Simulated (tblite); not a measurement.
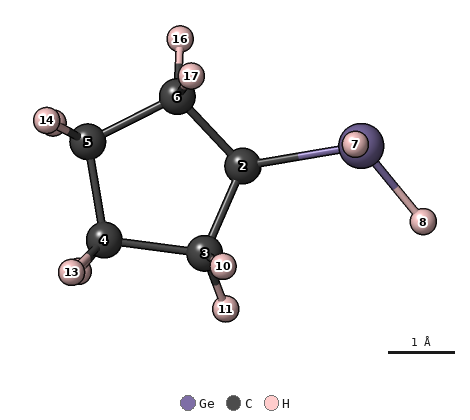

**Figure 1.** The input geometry (ball-and-stick view, seen on its broad side; atoms are numbered from 1 in the order of the input). Sticks mark near contacts. Bond lengths as drawn: C–C 1.51 to 1.54 Å, C–Ge 1.97 Å, C–H 1.10 to 1.13 Å and Ge–H 1.55 Å.

# Geometry relaxation of C$_{5}$H$_{11}$Ge (charge −1)

The run: geometry relaxation of C$_{5}$H$_{11}$Ge, charge −1. Method and program: GFN2-xTB geometry optimisation, gas phase (tblite 0.8.0).

## The input
```
{"job": {"xc": "GFN2-xTB", "basis": "xTB", "kind": "relax"}, "charge": -1, "multiplicity": 1}
Ge     2.598900    -0.239900    -0.130800
C      0.673100    -0.609000     0.021200
C      0.079900     0.026100     1.269500
C     -1.403300     0.239400     0.924700
C     -1.522600     0.180700    -0.583100
C     -0.121800    -0.049400    -1.136800
H      2.808300     1.298800    -0.210300
H      3.333200    -0.795600     1.116000
H      0.535500    -1.718700     0.079900
H      0.535700     1.019100     1.463000
H      0.197500    -0.618100     2.159800
H     -2.011100    -0.587500     1.388000
H     -1.768100     1.207800     1.339200
H     -1.939200     1.130700    -0.990400
H     -2.188800    -0.649300    -0.888800
H     -0.127300    -0.751100    -1.982600
H      0.313100     0.928100    -1.457800
```

The first line tells a small driver script what to run in tblite; the rest is the geometry in Å.

Machine: 1 CPU thread, shared host.

Launch command:
```bash
OMP_NUM_THREADS=1 python <driver script> task.json out
```

## The program's output
```
step      E/eV     max force
  0    -500.29747    5.110
  1    -500.78109    3.884
  2    -501.35037    1.055
  3    -501.41085    0.705
  4    -501.43350    0.334
  5    -501.44135    0.229
  6    -501.44874    0.225
  7    -501.45495    0.241
  8    -501.46409    0.312
  9    -501.47346    0.301
 10    -501.48231    0.237
 11    -501.49014    0.258
 12    -501.49618    0.221
 13    -501.50165    0.227
 14    -501.50573    0.173
 15    -501.50833    0.113
 16    -501.51046    0.113
 17    -501.51281    0.145
 18    -501.51571    0.179
 19    -501.51907    0.150
 20    -501.52244    0.125
 21    -501.52528    0.118
 22    -501.52737    0.133
 23    -501.52871    0.090
 24    -501.52949    0.056
 25    -501.52993    0.050
 26    -501.53025    0.051
 27    -501.53058    0.049
 28    -501.53099    0.048
 29    -501.53147    0.055
 30    -501.53196    0.047
 31    -501.53241    0.053
 32    -501.53284    0.063
 33    -501.53334    0.062
 34    -501.53393    0.064
 35    -501.53448    0.055
 36    -501.53488    0.038
 37    -501.53513    0.037
 38    -501.53532    0.037
 39    -501.53548    0.028
 40    -501.53559    0.020
 41    -501.53566    0.022
 42    -501.53572    0.022
 43    -501.53578    0.019
 44    -501.53584    0.019
 45    -501.53590    0.016
 46    -501.53595    0.015
 47    -501.53599    0.016
 48    -501.53603    0.014
 49    -501.53605    0.012
 50    -501.53608    0.013
 51    -501.53611    0.013
 52    -501.53614    0.013
 53    -501.53617    0.015
 54    -501.53619    0.013
 55    -501.53622    0.014
 56    -501.53625    0.013
 57    -501.53629    0.012
 58    -501.53631    0.012
 59    -501.53633    0.014
 60    -501.53635    0.014
 61    -501.53637    0.010
 62    -501.53639    0.007
 63    -501.53640    0.006
 64    -501.53640    0.006
 65    -501.53641    0.005
 66    -501.53641    0.005
 67    -501.53641    0.003
 68    -501.53641    0.002
```

## Trajectory as extended XYZ (Å, eV, eV/Å), 6 of the 12 frames kept, from step=0 to step=68
```
17
Properties=species:S:1:pos:R:3:forces:R:3 step=0 energy=-500.29747
Ge    2.5989   -0.2399   -0.1308    1.9520  -2.1520  -4.2040
C     0.6731   -0.6090    0.0212   -0.0980  -0.1160   1.3930
C     0.0799    0.0261    1.2695   -0.4290   0.1280  -0.0910
C    -1.4033    0.2394    0.9247   -0.6990  -0.1730   1.3030
C    -1.5226    0.1807   -0.5831   -0.7150   0.3610  -0.8320
C    -0.1218   -0.0494   -1.1368    0.4670   0.2620  -0.0080
H     2.8083    1.2988   -0.2103   -0.4750   0.9670   1.3020
H     3.3332   -0.7956    1.1160   -0.3570   0.6080   1.5670
H     0.5355   -1.7187    0.0799   -0.0570   0.6240  -0.0760
H     0.5357    1.0191    1.4630   -0.0740  -0.5400  -0.0410
H     0.1975   -0.6181    2.1598    0.0890   0.3850  -0.2560
H    -2.0111   -0.5875    1.3880    0.3210   0.7140  -0.2710
H    -1.7681    1.2078    1.3392    0.0120  -0.5510  -0.1920
H    -1.9392    1.1307   -0.9904   -0.0060  -0.5470   0.1680
H    -2.1888   -0.6493   -0.8888    0.1340   0.3720   0.0830
H    -0.1273   -0.7511   -1.9826    0.1120   0.3700   0.0660
H     0.3131    0.9281   -1.4578   -0.1780  -0.7120   0.0890
17
Properties=species:S:1:pos:R:3:forces:R:3 step=12 energy=-501.49618
Ge    2.7404   -0.3929   -0.3948   -0.2170  -0.0430   0.0110
C     0.7092   -0.6252    0.0322    0.0300  -0.0560  -0.1110
C     0.0952    0.0463    1.2523    0.1860  -0.0820  -0.0750
C    -1.4009    0.2306    0.9387   -0.0070   0.0070   0.1340
C    -1.5294    0.1795   -0.5909   -0.0620   0.0230  -0.0110
C    -0.1032   -0.0470   -1.1190   -0.0260   0.0570  -0.0390
H     2.6912    1.2409   -0.0372   -0.0510   0.0270   0.0180
H     3.1911   -0.6641    1.1765   -0.0120  -0.0200   0.1160
H     0.4848   -1.7045    0.0936    0.0000   0.0060  -0.0050
H     0.5814    1.0092    1.4194   -0.0590   0.0660  -0.0950
H     0.2493   -0.5500    2.1530    0.0000  -0.0110   0.0610
H    -1.9991   -0.5624    1.3979    0.0690  -0.1070  -0.0090
H    -1.7829    1.1692    1.3451    0.0070   0.1330  -0.0100
H    -1.9728    1.1015   -0.9809    0.0620   0.0270  -0.0310
H    -2.1963   -0.6344   -0.8931    0.0620  -0.0750   0.0110
H    -0.0974   -0.6974   -2.0004    0.0300   0.0510   0.0270
H     0.3323    0.9130   -1.4119   -0.0110  -0.0030   0.0080
17
Properties=species:S:1:pos:R:3:forces:R:3 step=24 energy=-501.52949
Ge    2.7149   -0.4212   -0.3458    0.0100  -0.0110  -0.0060
C     0.7000   -0.6581    0.0021   -0.0520   0.0200  -0.0050
C     0.1341    0.0530    1.2161   -0.0160   0.0220   0.0230
C    -1.3723    0.2248    0.9476    0.0270  -0.0030   0.0120
C    -1.5223    0.1738   -0.5842   -0.0210  -0.0100   0.0400
C    -0.0993   -0.0297   -1.1274   -0.0460   0.0210  -0.0130
H     2.5717    1.2235   -0.0119    0.0470  -0.0150  -0.0070
H     3.0924   -0.6800    1.2620   -0.0140   0.0060   0.0380
H     0.4255   -1.7244    0.0619    0.0330  -0.0170   0.0100
H     0.6088    1.0326    1.2959    0.0130   0.0060  -0.0110
H     0.3248   -0.4854    2.1466    0.0190  -0.0060  -0.0120
H    -1.9359   -0.5904    1.4137   -0.0020   0.0090  -0.0210
H    -1.7536    1.1637    1.3627   -0.0010  -0.0210  -0.0190
H    -1.9789    1.0871   -0.9794   -0.0170  -0.0190   0.0130
H    -2.1628   -0.6652   -0.8727   -0.0150  -0.0050  -0.0180
H    -0.0924   -0.6342   -2.0386    0.0080  -0.0010  -0.0200
H     0.3381    0.9420   -1.3681    0.0250   0.0240  -0.0040
17
Properties=species:S:1:pos:R:3:forces:R:3 step=43 energy=-501.53578
Ge    2.7308   -0.4653   -0.3089    0.0080  -0.0090   0.0010
C     0.6990   -0.6440   -0.0170   -0.0100   0.0030  -0.0080
C     0.1434    0.0668    1.2008   -0.0040   0.0040   0.0060
C    -1.3671    0.2151    0.9516   -0.0140   0.0040  -0.0120
C    -1.5337    0.1621   -0.5784    0.0030   0.0040  -0.0100
C    -0.1105   -0.0094   -1.1366   -0.0080   0.0070  -0.0050
H     2.6509    1.1931   -0.0344   -0.0050  -0.0010  -0.0060
H     3.0259   -0.6757    1.3296    0.0020  -0.0050  -0.0090
H     0.4230   -1.7105    0.0431   -0.0020  -0.0030   0.0090
H     0.6083    1.0523    1.2645    0.0040   0.0100   0.0040
H     0.3595   -0.4640    2.1289    0.0080  -0.0080   0.0130
H    -1.9149   -0.6076    1.4221    0.0050  -0.0080  -0.0030
H    -1.7593    1.1476    1.3686   -0.0060   0.0050   0.0000
H    -2.0154    1.0654   -0.9665   -0.0090  -0.0060   0.0060
H    -2.1600   -0.6893   -0.8650    0.0170   0.0020   0.0030
H    -0.1011   -0.5974   -2.0595    0.0100   0.0010   0.0070
H     0.3143    0.9728   -1.3623    0.0010   0.0000   0.0030
17
Properties=species:S:1:pos:R:3:forces:R:3 step=55 energy=-501.53622
Ge    2.7296   -0.4758   -0.3112    0.0010  -0.0050   0.0000
C     0.6979   -0.6391   -0.0151    0.0010  -0.0040   0.0090
C     0.1428    0.0727    1.2027   -0.0020   0.0000   0.0050
C    -1.3682    0.2151    0.9509    0.0000  -0.0010   0.0080
C    -1.5325    0.1606   -0.5790   -0.0060   0.0000   0.0000
C    -0.1087   -0.0022   -1.1349    0.0060  -0.0020  -0.0010
H     2.6565    1.1834   -0.0466    0.0030   0.0020   0.0010
H     3.0247   -0.6830    1.3270    0.0050   0.0010  -0.0050
H     0.4155   -1.7039    0.0474    0.0010  -0.0060  -0.0040
H     0.6057    1.0594    1.2679   -0.0010  -0.0020  -0.0020
H     0.3594   -0.4598    2.1303    0.0030   0.0070   0.0050
H    -1.9105   -0.6121    1.4195   -0.0050  -0.0020   0.0050
H    -1.7673    1.1448    1.3678    0.0000   0.0030   0.0010
H    -2.0249    1.0578   -0.9665   -0.0020   0.0100  -0.0090
H    -2.1484   -0.6977   -0.8650   -0.0070  -0.0090  -0.0020
H    -0.0943   -0.5889   -2.0579    0.0060   0.0000  -0.0130
H     0.3156    0.9807   -1.3567   -0.0020   0.0090   0.0030
17
Properties=species:S:1:pos:R:3:forces:R:3 step=68 energy=-501.53641
Ge    2.7285   -0.4822   -0.3150    0.0000   0.0000   0.0010
C     0.6970   -0.6392   -0.0121    0.0000   0.0000  -0.0010
C     0.1407    0.0746    1.2042    0.0000  -0.0010  -0.0010
C    -1.3707    0.2144    0.9510    0.0000   0.0010  -0.0010
C    -1.5332    0.1578   -0.5795   -0.0010  -0.0010  -0.0010
C    -0.1071    0.0009   -1.1320   -0.0010   0.0010   0.0000
H     2.6632    1.1780   -0.0522    0.0000   0.0000   0.0020
H     3.0320   -0.6871    1.3212    0.0010   0.0000  -0.0010
H     0.4121   -1.7037    0.0489    0.0000   0.0000   0.0000
H     0.6020    1.0624    1.2649    0.0000   0.0000   0.0010
H     0.3583   -0.4527    2.1345    0.0000   0.0000   0.0000
H    -1.9129   -0.6126    1.4205    0.0000   0.0020   0.0010
H    -1.7712    1.1445    1.3659    0.0010   0.0010   0.0000
H    -2.0283    1.0528   -0.9698   -0.0010  -0.0010   0.0000
H    -2.1453   -0.7037   -0.8655    0.0010  -0.0020   0.0000
H    -0.0866   -0.5794   -2.0593   -0.0010   0.0020   0.0000
H     0.3145    0.9872   -1.3450    0.0010  -0.0010  -0.0010
```

## Results in brief

```json
{"quantity": "outcome", "value": "converged"}
{"quantity": "total energy", "value": "−501.5364 eV"}
{"quantity": "wall time", "value": "0.63 s"}
{"quantity": "peak memory", "value": "0.18 GiB"}
```

Hardware used: one thread of Arm Neoverse N1. The machine was shared with other jobs.
